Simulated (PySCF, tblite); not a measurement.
# C2H6AlCl: changes of charge, part 2 of 3

tblite 0.8.0 and PySCF 2.14.0. Atoms count from 0. The steps go on from the part before.

## Step 8: Geometry optimisation with GFN2-xTB

This step treats C₂H₆AlCl+ (doublet), labelled `[CH3][Al]([CH3])[Cl+]` (the label fixes atoms and charge, not where charge and spin sit).

Job settings and geometry (Å):

```
{"job": {"kind": "relax", "xc": "GFN2-xTB", "basis": "xTB"}, "charge": 1, "multiplicity": 2}
C     -1.586300    -0.462100     0.566100
Al    -0.085200     0.586400    -0.071400
C      1.688000    -0.118400    -0.562300
Cl    -0.327100     2.697600    -0.161600
H     -1.802000    -0.254000     1.649200
H     -1.465400    -1.543600     0.453100
H     -2.519300    -0.170000     0.016600
H      2.061700     0.402500    -1.463700
H      2.416400     0.075700     0.232400
H      1.652600    -1.199400    -0.745000
```

Log:

```text
step      E/eV     max force
  0    -340.38944    2.428
  1    -340.56400    1.625
  2    -340.64532    0.534
  3    -340.65350    0.222
  4    -340.65761    0.148
  5    -340.66133    0.141
  6    -340.66264    0.129
  7    -340.66521    0.162
  8    -340.66799    0.268
  9    -340.67309    0.363
 10    -340.67962    0.356
 11    -340.68615    0.200
 12    -340.69003    0.195
 13    -340.69262    0.194
 14    -340.69639    0.228
 15    -340.70100    0.226
 16    -340.70482    0.154
 17    -340.70727    0.148
 18    -340.70951    0.159
 19    -340.71330    0.229
 20    -340.71991    0.286
 21    -340.72680    0.256
 22    -340.73035    0.168
 23    -340.73245    0.128
 24    -340.73407    0.145
 25    -340.73587    0.130
 26    -340.73731    0.084
 27    -340.73794    0.055
 28    -340.73812    0.046
 29    -340.73821    0.034
 30    -340.73829    0.021
 31    -340.73836    0.019
 32    -340.73839    0.017
 33    -340.73841    0.014
 34    -340.73844    0.013
 35    -340.73846    0.013
 36    -340.73849    0.015
 37    -340.73852    0.018
 38    -340.73856    0.021
 39    -340.73865    0.030
 40    -340.73879    0.036
 41    -340.73894    0.035
 42    -340.73904    0.024
 43    -340.73910    0.026
 44    -340.73918    0.040
 45    -340.73932    0.052
 46    -340.73960    0.063
 47    -340.74004    0.083
 48    -340.74070    0.094
 49    -340.74186    0.100
 50    -340.74390    0.097
 51    -340.74620    0.089
 52    -340.71569    0.843
 53    -340.74712    0.059
 54    -340.74757    0.054
 55    -340.74789    0.260
 56    -340.74941    0.073
 57    -340.75018    0.079
 58    -340.74202    0.512
 59    -340.75215    0.071
 60    -340.75345    0.067
 61    -340.74398    0.623
 62    -340.75692    0.048
 63    -340.75857    0.057
 64    -340.75674    0.389
 65    -340.76135    0.058
 66    -340.76240    0.070
 67    -340.76309    0.230
 68    -340.76438    0.076
 69    -340.76487    0.061
 70    -340.76555    0.052
 71    -340.76564    0.030
 72    -340.76575    0.027
 73    -340.76597    0.042
 74    -340.76643    0.056
 75    -340.76696    0.069
 76    -340.76722    0.082
 77    -340.76741    0.051
 78    -340.76762    0.024
 79    -340.76765    0.016
 80    -340.76769    0.014
 81    -340.76773    0.017
 82    -340.76777    0.021
 83    -340.76780    0.014
 84    -340.76783    0.015
 85    -340.76787    0.020
 86    -340.76791    0.023
 87    -340.76795    0.025
 88    -340.76800    0.021
 89    -340.76805    0.013
 90    -340.76807    0.016
 91    -340.76808    0.008
```

Relaxation path: (not every step is listed)

| step | energy from step 0 (eV) | largest force (eV/Å) |
| --- | --- | --- |
| 0 | 0.0000 | 2.4277 |
| 1 | -0.1746 | 1.6251 |
| 2 | -0.2559 | 0.5341 |
| 3 | -0.2641 | 0.2219 |
| 4 | -0.2682 | 0.1478 |
| 5 | -0.2719 | 0.1411 |
| 6 | -0.2732 | 0.1294 |
| 7 | -0.2758 | 0.1623 |
| 8 | -0.2785 | 0.2679 |
| 15 | -0.3116 | 0.2261 |
| 22 | -0.3409 | 0.1677 |
| 29 | -0.3488 | 0.0342 |
| 36 | -0.3491 | 0.0147 |
| 43 | -0.3497 | 0.0264 |
| 50 | -0.3545 | 0.0972 |
| 57 | -0.3607 | 0.0786 |
| 64 | -0.3673 | 0.3888 |
| 71 | -0.3762 | 0.0305 |
| 78 | -0.3782 | 0.0241 |
| 85 | -0.3784 | 0.0198 |
| 86 | -0.3785 | 0.0234 |
| 87 | -0.3785 | 0.0247 |
| 88 | -0.3786 | 0.0212 |
| 89 | -0.3786 | 0.0133 |
| 90 | -0.3786 | 0.0162 |
| 91 | -0.3786 | 0.0083 |

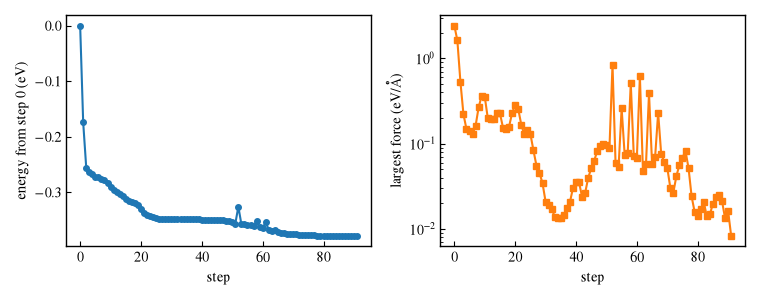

Energy and force, step by step.

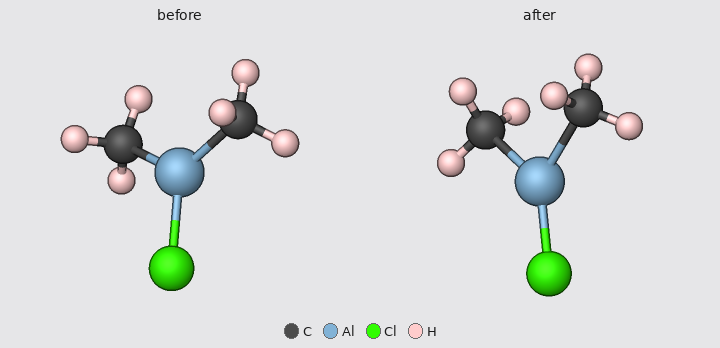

Before and after, at one scale.

Distances of close pairs at the start and the end, largest changes first:

```csv
bond,before (Å),after (Å),change (Å)
Al1–Cl3,2.127,1.988,-0.139
C0–Al1,1.939,2.047,+0.108
Al1–C2,1.970,2.041,+0.071
C0–H4,1.124,1.092,-0.032
C0–H6,1.121,1.092,-0.029
C2–H7,1.106,1.093,-0.013
C2–H9,1.097,1.092,-0.005
C0–H5,1.094,1.090,-0.004
```

The end geometry stands in the next job.

## Step 9: Infrared spectrum with GFN2-xTB

Job settings and geometry (Å):

```
{"job": {"kind": "ir", "xc": "GFN2-xTB", "basis": "xTB"}, "charge": 1, "multiplicity": 2}
C     -1.359910    -0.459996     0.627799
Al    -0.176459     0.950429    -0.266490
C      1.503186    -0.189503    -0.480940
Cl    -0.590840     2.836247    -0.740151
H     -1.219348    -0.351560     1.705207
H     -1.088267    -1.462837     0.298008
H     -2.383256    -0.201964     0.345775
H      2.305638     0.510706    -0.726460
H      1.708538    -0.722901     0.448838
H      1.334072    -0.893827    -1.298134
```

Log:

```text
mode    cm-1     km/mol
  1      24.8      0.18
  2      82.9      2.21
  3     104.1      0.17
  4     151.2      2.17
  5     210.8      0.00
  6     436.6      2.20
  7     490.1      0.75
  8     536.8     13.76
  9     550.3     49.50
 10     585.5     43.03
 11     608.3     10.08
 12     719.0    158.46
 13    1088.6     47.63
 14    1175.6     30.57
 15    1318.2     35.70
 16    1320.5      9.12
 17    1331.7     10.77
 18    1335.8     10.72
 19    2936.4    147.27
 20    2941.1     56.24
 21    2962.4      5.30
 22    2963.2     10.71
 23    2971.4     12.49
 24    2984.9      6.22
ZPE 178.424  H(298)-E 201.407  G(298)-E 92.897 kJ/mol  S 363.95 J/(mol K)
```

The strongest bands and the atoms that carry them (share of the mass-weighted mode):

```
cm⁻¹  km/mol                               atoms
 550    49.5           H5 25 %, H8 25 %, H7 17 %
 586    43.0                    H9 31 %, H4 20 %
 719   158.5                  Al1 62 %, Cl3 22 %
1089    47.6  H6 16 %, H7 16 %, H4 14 %, H5 14 %
1176    30.6  H8 14 %, H7 14 %, H5 14 %, H9 14 %
1318    35.7  H7 39 %, H8 18 %, H5 13 %, H6 12 %
2936   147.3           H7 53 %, H9 20 %, H8 16 %
2941    56.2           H6 54 %, H4 21 %, H7 12 %
```

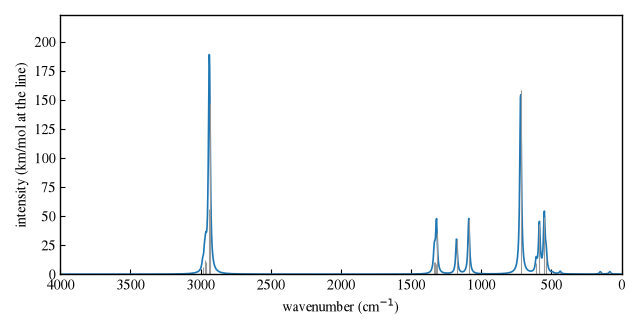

The infrared spectrum from these modes, unscaled. Lines are broadened to a width of 14 cm⁻¹ (Lorentzian).

## Step 10: Relaxing the molecule at PBE0-D3(BJ)/def2-SVP

This step treats C₂H₆AlCl+ (doublet), labelled `[CH3][Al]([CH3])[Cl+]` (the label fixes atoms and charge, not where charge and spin sit).

Settings changed since step 9:

```diff
@@ -1,2 +1,2 @@
-{"job": {"kind": "ir", "xc": "GFN2-xTB", "basis": "xTB"}, "charge": 1, "multiplicity": 2}
+{"job": {"xc": "PBE0", "basis": "def2-SVP", "d3": "d3bj", "grid": 1, "kind": "geom"}, "charge": 1, "multiplicity": 2}
 C     -1.359910    -0.459996     0.627799
```

Log:

```text
step   0  E = -781.55007343  max force = 0.027581
step   1  E = -781.55476657  max force = 0.002430
step   2  E = -781.55483378  max force = 0.000543
step   3  E = -781.55481842  max force = 0.001028
step   4  E = -781.55482067  max force = 0.000735
step   5  E = -781.55484326  max force = 0.000196
optimisation converged
```

It took 28 s on 1 thread of Arm Neoverse V2, shared host; peak memory 0.41 GiB.

The steps of the relaxation:

```csv
step,energy from step 0 (eV),largest force component (eV/Å)
0,0.0000,1.4183
1,-0.1277,0.1250
2,-0.1295,0.0279
3,-0.1291,0.0529
4,-0.1292,0.0378
5,-0.1298,0.0101
```

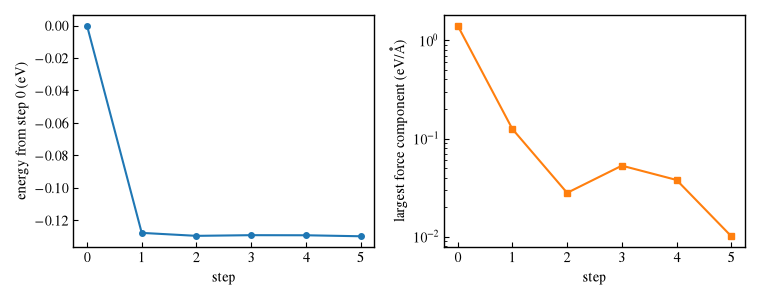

Energy and force, step by step.

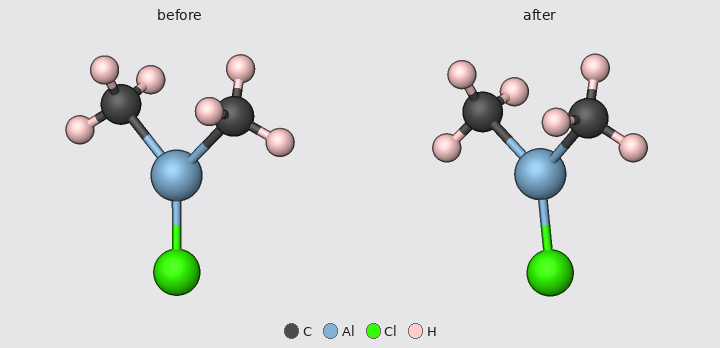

The geometry before (left) and after (right).

Close pairs (by a distance rule), those that changed most:

```
   bond  before (Å)  after (Å)  change (Å)
Al1–Cl3       1.988      2.044      +0.055
 Al1–C2       2.041      2.014      -0.027
 C0–Al1       2.047      2.034      -0.012
  C2–H7       1.093      1.105      +0.012
  C0–H6       1.092      1.104      +0.012
  C0–H4       1.092      1.101      +0.009
  C2–H9       1.092      1.101      +0.009
  C0–H5       1.090      1.096      +0.006
```

The next job starts from the end point, and lists it.

```csv
at the end point,value
point group (found at 0.08 Å tolerance),C1
"rotational constants (GHz, main isotopes)","5.801, 2.704, 1.892"
⟨S²⟩,0.763
```

## Step 11: Harmonic vibrations (C2H6AlCl+ (doublet), [CH3][Al]([CH3])[Cl+]): PBE0-D3(BJ)/def2-SVP

Job settings and geometry (Å):

```
{"job": {"xc": "PBE0", "basis": "def2-SVP", "d3": "d3bj", "grid": 2, "kind": "hessian"}, "charge": 1, "multiplicity": 2}
C     -1.312536    -0.495738     0.860343
Al    -0.215810     0.783195    -0.279908
C      1.513011    -0.180571    -0.653006
Cl    -0.801312     2.650892    -0.867109
H     -1.048374    -0.177746     1.881230
H     -1.074874    -1.542897     0.641913
H     -2.311141    -0.166797     0.522866
H      2.135368     0.703627    -0.879766
H      1.848093    -0.751436     0.221343
H      1.298327    -0.810186    -1.530034
```

Log:

```text
coarse grid: 9144 points
cycle   1  E = -781.4240819007  dE =  2.753e-01  |g| = 2.349e-01  |ddm| = 2.069e+00
cycle   2  E = -781.4118079121  dE =  1.227e-02  |g| = 2.856e-01  |ddm| = 7.832e-01
cycle   3  E = -781.4643894832  dE = -5.258e-02  |g| = 3.667e-02  |ddm| = 4.336e-01
cycle   4  E = -781.4651168459  dE = -7.274e-04  |g| = 1.618e-02  |ddm| = 5.822e-02
cycle   5  E = -781.4652948484  dE = -1.780e-04  |g| = 4.513e-03  |ddm| = 2.213e-02
cycle   6  E = -781.4653074821  dE = -1.263e-05  |g| = 3.031e-03  |ddm| = 8.517e-03
cycle   7  E = -781.4653140697  dE = -6.588e-06  |g| = 1.109e-03  |ddm| = 4.612e-03
final grid: 78288 points
cycle   8  E = -781.5548009360  dE = -1.273e-05  |g| = 4.243e-03  |ddm| = 1.096e-02
cycle   9  E = -781.5547958930  dE =  5.043e-06  |g| = 5.115e-03  |ddm| = 8.635e-03
cycle  10  E = -781.5548105154  dE = -1.462e-05  |g| = 9.635e-04  |ddm| = 5.272e-03
cycle  11  E = -781.5548110961  dE = -5.806e-07  |g| = 1.093e-04  |ddm| = 1.013e-03
cycle  12  E = -781.5548111053  dE = -9.200e-09  |g| = 5.190e-05  |ddm| = 1.907e-04
cycle  13  E = -781.5548111079  dE = -2.633e-09  |g| = 1.668e-05  |ddm| = 1.031e-04
cycle  14  E = -781.5548111081  dE = -2.176e-10  |g| = 9.336e-06  |ddm| = 3.978e-05
cycle  15  E = -781.5548111082  dE = -7.162e-11  |g| = 1.163e-06  |ddm| = 1.608e-05
converged SCF energy = -781.5548111082

mode    cm-1
  1     -42.9
  2      43.0
  3      52.1
  4     139.6
  5     146.4
  6     364.8
  7     423.1
  8     560.2
  9     579.6
 10     606.7
 11     644.2
 12     692.9
 13     938.6
 14    1143.7
 15    1337.1
 16    1341.0
 17    1383.1
 18    1387.5
 19    3034.2
 20    3036.5
 21    3187.2
 22    3189.3
 23    3238.4
 24    3248.5
ZPE 183.990  H(298)-E 207.927  G(298)-E 97.477 kJ/mol  S 370.45 J/(mol K)
```

Run time: 3.6 min. Hardware: 1 thread of Arm Neoverse V2, shared host; peak memory 1.6 GiB.

Zero-point energy 183.99 kJ/mol (xTB gave 178.42). The log holds an imaginary mode, so this geometry is no minimum and the value is not that of one.

## Step 12: Relaxing the molecule at PBE0-D3(BJ)/def2-SVP

This step treats C₂H₆AlCl+ (doublet), labelled `[CH3][Al]([CH3])[Cl+]` (the label fixes atoms and charge, not where charge and spin sit).

Job settings and geometry (Å):

```
{"job": {"xc": "PBE0", "basis": "def2-SVP", "d3": "d3bj", "grid": 1, "kind": "geom"}, "charge": 1, "multiplicity": 2}
C     -1.325549    -0.481218     0.852326
Al    -0.193126     0.785183    -0.294346
C      1.511880    -0.198940    -0.650769
Cl    -0.813784     2.650860    -0.853054
H     -1.135530    -0.060046     1.860799
H     -1.019571    -1.531950     0.727897
H     -2.309969    -0.215721     0.412579
H      2.126414     0.659245    -1.001997
H      1.891180    -0.667687     0.274174
H      1.288736    -0.935535    -1.448207
```

Log:

```text
step   0  E = -781.55469380  max force = 0.004223
step   1  E = -781.55128596  max force = 0.029338
step   2  E = -781.55428904  max force = 0.009842
step   3  E = -781.55485287  max force = 0.001155
step   4  E = -781.55487435  max force = 0.000489
step   5  E = -781.55487912  max force = 0.000310
optimisation converged
```

Run time: 29 s. Hardware: 1 thread of Arm Neoverse V2, shared host; peak memory 0.44 GiB.

Step by step: (the energy doesn't fall at every step)

```
step  energy from step 0 (eV)  largest force component (eV/Å)
   0                   0.0000                          0.2172
   1                   0.0927                          1.5086
   2                   0.0110                          0.5061
   3                  -0.0043                          0.0594
   4                  -0.0049                          0.0251
   5                  -0.0050                          0.0159
```

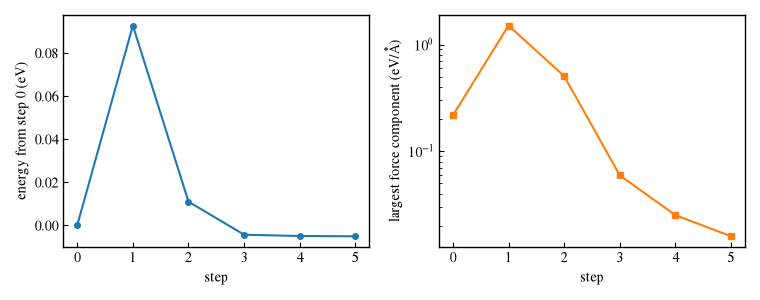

Energy and force, step by step.

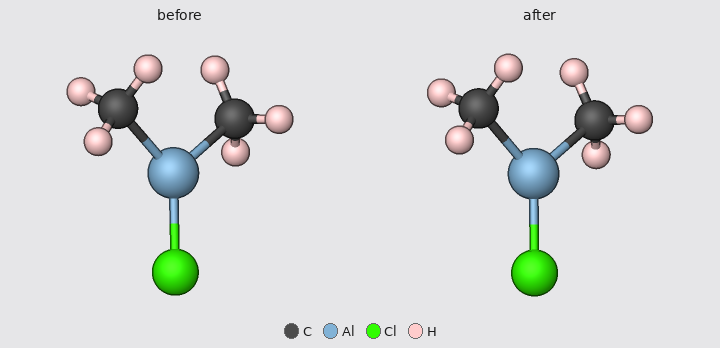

The geometry before (left) and after (right).

Distances of close pairs at the start and the end, largest changes first:

| bond | before (Å) | after (Å) | change (Å) |
| --- | --- | --- | --- |
| C2–H9 | 1.108 | 1.100 | -0.008 |
| C2–H7 | 1.112 | 1.105 | -0.008 |
| C0–H4 | 1.109 | 1.102 | -0.008 |
| C2–H8 | 1.104 | 1.097 | -0.007 |
| C0–H6 | 1.110 | 1.104 | -0.007 |
| C0–H5 | 1.101 | 1.095 | -0.006 |
| Al1–C2 | 2.001 | 2.002 | +0.001 |
| Al1–Cl3 | 2.044 | 2.044 | +0.000 |

The next job starts from the end point, and lists it.

| at the end point | value |
| --- | --- |
| point group (found at 0.08 Å tolerance) | C1 |
| rotational constants (GHz, main isotopes) | 5.807, 2.700, 1.890 |
| ⟨S²⟩ | 0.763 |

## Step 13: Harmonic vibrations (C₂H₆AlCl+ (doublet), [CH3][Al]([CH3])[Cl+]): PBE0-D3(BJ)/def2-SVP

Job settings and geometry (Å):

```
{"job": {"xc": "PBE0", "basis": "def2-SVP", "d3": "d3bj", "grid": 2, "kind": "hessian"}, "charge": 1, "multiplicity": 2}
C     -1.338538    -0.466749     0.838857
Al    -0.180260     0.793187    -0.288683
C      1.512923    -0.215833    -0.636889
Cl    -0.765032     2.667884    -0.857371
H     -1.138516    -0.079157     1.850328
H     -1.057229    -1.514620     0.688701
H     -2.313673    -0.173523     0.413397
H      2.148867     0.627594    -0.959948
H      1.867757    -0.709048     0.276660
H      1.284400    -0.925811    -1.445831
```

Log:

```text
coarse grid: 9144 points
cycle   1  E = -781.4234461463  dE =  2.745e-01  |g| = 2.366e-01  |ddm| = 2.069e+00
cycle   2  E = -781.4100510152  dE =  1.340e-02  |g| = 2.898e-01  |ddm| = 7.875e-01
cycle   3  E = -781.4641565315  dE = -5.411e-02  |g| = 3.811e-02  |ddm| = 4.370e-01
cycle   4  E = -781.4649241955  dE = -7.677e-04  |g| = 1.740e-02  |ddm| = 5.956e-02
cycle   5  E = -781.4651167770  dE = -1.926e-04  |g| = 6.514e-03  |ddm| = 2.392e-02
cycle   6  E = -781.4651425629  dE = -2.579e-05  |g| = 3.238e-03  |ddm| = 1.005e-02
cycle   7  E = -781.4651510073  dE = -8.444e-06  |g| = 9.031e-04  |ddm| = 5.205e-03
final grid: 78288 points
cycle   8  E = -781.5548289198  dE = -1.258e-05  |g| = 4.083e-03  |ddm| = 1.017e-02
cycle   9  E = -781.5548260484  dE =  2.871e-06  |g| = 4.642e-03  |ddm| = 7.982e-03
cycle  10  E = -781.5548378101  dE = -1.176e-05  |g| = 8.099e-04  |ddm| = 4.657e-03
cycle  11  E = -781.5548382233  dE = -4.132e-07  |g| = 1.174e-04  |ddm| = 8.815e-04
cycle  12  E = -781.5548382340  dE = -1.065e-08  |g| = 5.428e-05  |ddm| = 1.975e-04
cycle  13  E = -781.5548382369  dE = -2.994e-09  |g| = 1.746e-05  |ddm| = 1.115e-04
cycle  14  E = -781.5548382372  dE = -2.362e-10  |g| = 9.617e-06  |ddm| = 4.076e-05
cycle  15  E = -781.5548382373  dE = -7.117e-11  |g| = 1.335e-06  |ddm| = 1.668e-05
converged SCF energy = -781.5548382373

mode    cm-1
  1     -45.4
  2      40.5
  3      43.0
  4     139.1
  5     146.8
  6     358.7
  7     429.5
  8     546.4
  9     571.3
 10     620.9
 11     644.2
 12     692.5
 13     939.3
 14    1143.0
 15    1335.4
 16    1343.3
 17    1382.1
 18    1388.4
 19    3036.5
 20    3038.8
 21    3188.3
 22    3193.5
 23    3232.8
 24    3254.8
ZPE 183.953  H(298)-E 207.960  G(298)-E 97.277 kJ/mol  S 371.23 J/(mol K)
```

Run time: 3.6 min. Hardware: 1 thread of Arm Neoverse V2, shared host; peak memory 1.6 GiB.

Zero-point energy 183.95 kJ/mol (xTB gave 178.42). The log holds an imaginary mode, so this geometry is no minimum and the value is not that of one.

(Continued in part 3 of 3.)
